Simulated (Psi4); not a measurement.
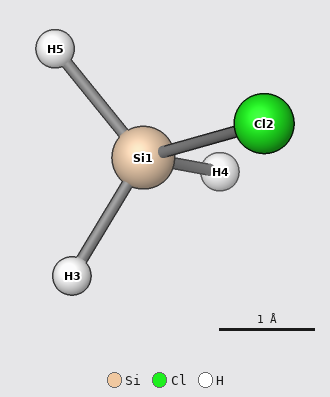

Figure 1. The structure as given in the input (ball-and-stick view, seen at a tilt; atoms are numbered from 1 in the order of the input).

## Single-point calculation, with input and output: SiH3Cl

SiH3Cl, computed with PBE0/cc-pVTZ, RKS (Psi4 1.11).

The geometry comes from this level: PBE0-D4/def2-TZVP.

### Input (calc.py)
```python
import psi4

psi4.set_memory('1600 MB')
psi4.set_num_threads(1)
psi4.set_output_file('psi4.out', False)

m = psi4.geometry("""
Si    -0.112000     0.018600    -0.030900
Cl     1.838300    -0.513500     0.329900
H     -0.950900    -0.488300     1.079100
H     -0.534700    -0.585700    -1.314900
H     -0.190800     1.495400    -0.104700
symmetry c1
""")

options = {'basis': 'cc-pVTZ', 'reference': 'rks', 'scf_type': 'df', 'scf_initial_accelerator': 'none'}
psi4.set_options(options)

e_tot, wfn = psi4.energy('pbe0', return_wfn=True)
print('E =', round(e_tot, 9))
```

Launched with:
```bash
python calc.py
```

### Output
```
Psi4 1.11 release

   => Loading Basis Set <=

    Name: CC-PVTZ
    Role: ORBITAL
    Keyword: BASIS

         ---------------------------------------------------------
                                   SCF
                              RKS Reference
                        1 Threads,   1525 MiB Core
         ---------------------------------------------------------

  ==> Geometry <==

    Molecular point group: c1
    Full point group: C1

    Geometry (in Angstrom), charge = 0, multiplicity = 1:

       Center              X                  Y                   Z               Mass
    ------------   -----------------  -----------------  -----------------  -----------------
         SI          -1.013333641684     0.276469180532    -0.187466466514    27.976926534650
         CL           0.936966358316    -0.255630819468     0.173333533486    34.968852682000
         H           -1.852233641684    -0.230430819468     0.922533533486     1.007825032230
         H           -1.436033641684    -0.327830819468    -1.471466466514     1.007825032230
         H           -1.092133641684     1.753269180532    -0.261266466514     1.007825032230

  Running in c1 symmetry.

  Rotational constants: A =      2.82833  B =      0.22178  C =      0.22178 [cm^-1]
  Rotational constants: A =  84791.31665  B =   6648.76102  C =   6648.74167 [MHz]
  Nuclear repulsion =   86.337218216617615

  Charge       = 0
  Multiplicity = 1
  Electrons    = 34
  Nalpha       = 17
  Nbeta        = 17

  ==> Algorithm <==

  SCF Algorithm Type is DF.
  DIIS enabled.
  MOM disabled.
  Fractional occupation disabled.
  Guess Type is SAD.
  Energy threshold   = 1.00e-06
  Density threshold  = 1.00e-06
  Integral threshold = 1.00e-12

  ==> Primary Basis <==

  Basis Set: CC-PVTZ
    Blend: CC-PVTZ
    Number of shells: 42
    Number of basis functions: 110
    Number of Cartesian functions: 123
    Spherical Harmonics?: true
    Max angular momentum: 3

  ==> DFT Potential <==

   => LibXC <=

    Version 7.1.2

   => Composite Functional: PBE0 <=

    PBE0 Hyb-GGA Exchange-Correlation Functional

    Deriv               =              1
    GGA                 =           TRUE
    Meta                =          FALSE

    Exchange Hybrid     =           TRUE
    MP2 Hybrid          =          FALSE

   => Exchange Functionals <=

    0.7500   Perdew, Burke & Ernzerhof

   => Exact (HF) Exchange <=

    0.2500               HF

   => Correlation Functionals <=

    1.0000   Perdew, Burke & Ernzerhof

   => LibXC Density Thresholds  <==

    XC_HYB_GGA_XC_PBEH:  1.00E-15

   => Molecular Quadrature <=

    Radial Scheme          =       TREUTLER
    Pruning Scheme         =           NONE
    Nuclear Scheme         =       TREUTLER

    Blocking Scheme        =         OCTREE
    BS radius alpha        =              1
    Pruning alpha          =              1
    Radial Points          =             75
    Spherical Points       =            302
    Total Points           =         108223
    Total Blocks           =            880
    Max Points             =            256
    Max Functions          =            110
    Weights Tolerance      =       1.00E-15

   => Loading Basis Set <=

    Name: (CC-PVTZ AUX)
    Role: JKFIT
    Keyword: DF_BASIS_SCF

  ==> Integral Setup <==

  DFHelper Memory: AOs need 0.033 GiB; user supplied 0.804 GiB.
  SCF_SUBTYPE=INCORE selected. In-core MEM_DF algorithm will be used.
  Using in-core AOs.

  ==> MemDFJK: Density-Fitted J/K Matrices <==

    J tasked:                   Yes
    K tasked:                   Yes
    wK tasked:                   No
    Memory [MiB]:               823
    Algorithm:                 Core
    Schwarz Cutoff:           1E-12
    Mask sparsity (%):       0.0000
    Fitting Condition:        1E-10

   => Auxiliary Basis Set <=

  Basis Set: (CC-PVTZ AUX)
    Blend: CC-PVTZ-JKFIT
    Number of shells: 104
    Number of basis functions: 332
    Number of Cartesian functions: 395
    Spherical Harmonics?: true
    Max angular momentum: 4

  Cached 100.0% of DFT collocation blocks in 0.313 [GiB].

  Minimum eigenvalue in the overlap matrix is 2.4946319850E-03.
  Reciprocal condition number of the overlap matrix is 4.8651896466E-04.
    Using symmetric orthogonalization.

  ==> Pre-Iterations <==

  SCF Guess: Superposition of Atomic Densities via on-the-fly atomic UHF (no occupation information).

   -------------------------
    Irrep   Nso     Nmo
   -------------------------
     A        110     110
   -------------------------
    Total     110     110
   -------------------------

  ==> Iterations <==

                           Total Energy        Delta E     RMS |[F,P]|

   @DF-RKS iter SAD:  -751.02073552229081   -7.51021e+02   0.00000e+00
   @DF-RKS iter   1:  -751.25270370561645   -2.31968e-01   2.67275e-03 DIIS
   @DF-RKS iter   2:  -751.27181336508829   -1.91097e-02   1.72968e-03 DIIS
   @DF-RKS iter   3:  -751.28679965194556   -1.49863e-02   2.20508e-04 DIIS
   @DF-RKS iter   4:  -751.28712818295116   -3.28531e-04   4.59573e-05 DIIS
   @DF-RKS iter   5:  -751.28714091973006   -1.27368e-05   1.67026e-05 DIIS
   @DF-RKS iter   6:  -751.28714288889978   -1.96917e-06   2.05549e-06 DIIS
   @DF-RKS iter   7:  -751.28714290958317   -2.06834e-08   2.90637e-07 DIIS
  Energy and wave function converged.

  ==> Post-Iterations <==

   Electrons on quadrature grid:
      Ntotal   =   34.0000003323 ; deviation = 3.323e-07

    Orbital Energies [Eh]
    ---------------------

    Doubly Occupied:

       1A   -101.730842     2A    -66.303430     3A     -9.535382
       4A     -7.268252     5A     -7.263095     6A     -7.263095
       7A     -5.369018     8A     -3.704998     9A     -3.701763
      10A     -3.701763    11A     -0.852655    12A     -0.567331
      13A     -0.407730    14A     -0.398740    15A     -0.398733
      16A     -0.331591    17A     -0.331586

    Virtual:

      18A     -0.001609    19A      0.046421    20A      0.046434
      21A      0.053289    22A      0.178179    23A      0.178180
      24A      0.190219    25A      0.204159    26A      0.204163
      27A      0.207705    28A      0.290997    29A      0.291004
      30A      0.292821    31A      0.370670    32A      0.397082
      33A      0.397092    34A      0.423908    35A      0.423919
      36A      0.546522    37A      0.565307    38A      0.565310
      39A      0.608445    40A      0.625823    41A      0.625828
      42A      0.645577    43A      0.808363    44A      0.808392
      45A      0.827676    46A      0.931520    47A      0.931523
      48A      0.979540    49A      0.987643    50A      0.987653
      51A      1.103626    52A      1.111294    53A      1.111328
      54A      1.202354    55A      1.320770    56A      1.320774
      57A      1.338608    58A      1.338629    59A      1.357236
      60A      1.365381    61A      1.426373    62A      1.549557
      63A      1.549604    64A      1.947745    65A      1.947762
      66A      2.013093    67A      2.013096    68A      2.051787
      69A      2.092223    70A      2.096989    71A      2.169411
      72A      2.169421    73A      2.204946    74A      2.270636
      75A      2.270639    76A      2.322443    77A      2.322451
      78A      2.452204    79A      2.452213    80A      2.482849
      81A      2.527630    82A      2.854712    83A      2.854745
      84A      3.138654    85A      3.145079    86A      3.221457
      87A      3.221466    88A      3.369311    89A      3.369337
      90A      3.369819    91A      3.538514    92A      3.538543
      93A      3.565490    94A      3.658092    95A      3.658159
      96A      3.661243    97A      3.768146    98A      3.876994
      99A      3.877019   100A      3.947291   101A      3.973504
     102A      4.068856   103A      4.068858   104A      4.177022
     105A      4.177045   106A      4.187445   107A      4.642467
     108A      4.642550   109A      4.975763   110A      5.393460

    Final Occupation by Irrep:
              A
    DOCC [    17 ]
    NA   [    17 ]
    NB   [    17 ]

  @DF-RKS Final Energy:  -751.28714290958317

   => Energetics <=

    Nuclear Repulsion Energy =             86.3372182166176145
    One-Electron Energy =               -1210.2721235529893420
    Two-Electron Energy =                 410.4136480969804666
    DFT Exchange-Correlation Energy =     -37.7658856701919419
    Empirical Dispersion Energy =           0.0000000000000000
    VV10 Nonlocal Energy =                  0.0000000000000000
    Total Energy =                       -751.2871429095830536

Computation Completed

Properties will be evaluated at   0.000000,   0.000000,   0.000000 [a0]

Properties computed using the SCF density matrix

 Multipole Moments:

 ------------------------------------------------------------------------------------
     Multipole            Electronic (a.u.)      Nuclear  (a.u.)        Total (a.u.)
 ------------------------------------------------------------------------------------

 L = 1.  Multiply by 2.5417464519 to convert [e a0] to [Debye]
 Dipole X            :          4.4995042           -4.9863142           -0.4868100
 Dipole Y            :         -1.2274657            1.3603234            0.1328576
 Dipole Z            :          0.8321704           -0.9222995           -0.0901291
 Magnitude           :                                                    0.5125996

 ------------------------------------------------------------------------------------

	total time  =          4 seconds =       0.07 minutes
```

### Standard output
```
E = -751.28714291
```

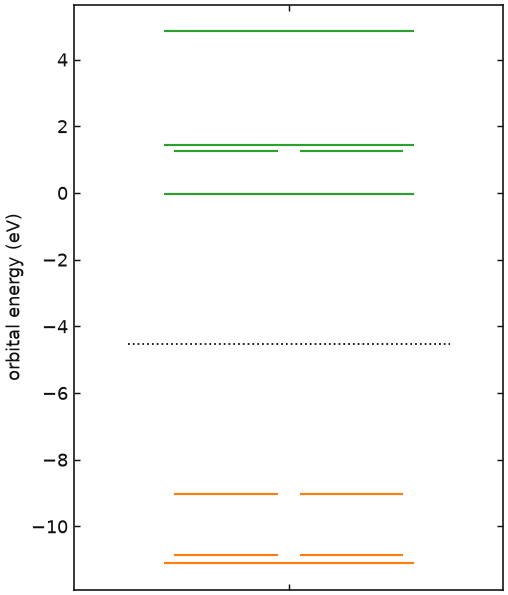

Figure 2. Orbital energies near the frontier; the dotted line parts filled from empty levels, and levels within 0.02 eV of each other stand side by side. Highest filled −9.02 eV, lowest empty −0.04 eV, 8.98 eV apart.

### Key numbers

- outcome: converged
- total energy: −751.287143 hartree
- basis functions: 110
- HOMO: −9.02 eV
- LUMO: −0.04 eV
- dipole moment: 1.30 D
- hardware: 1 thread of Intel Xeon (Sapphire Rapids), 16 GiB of memory available, shared host
- wall time: 4.8 s
- peak memory: 0.65 GiB
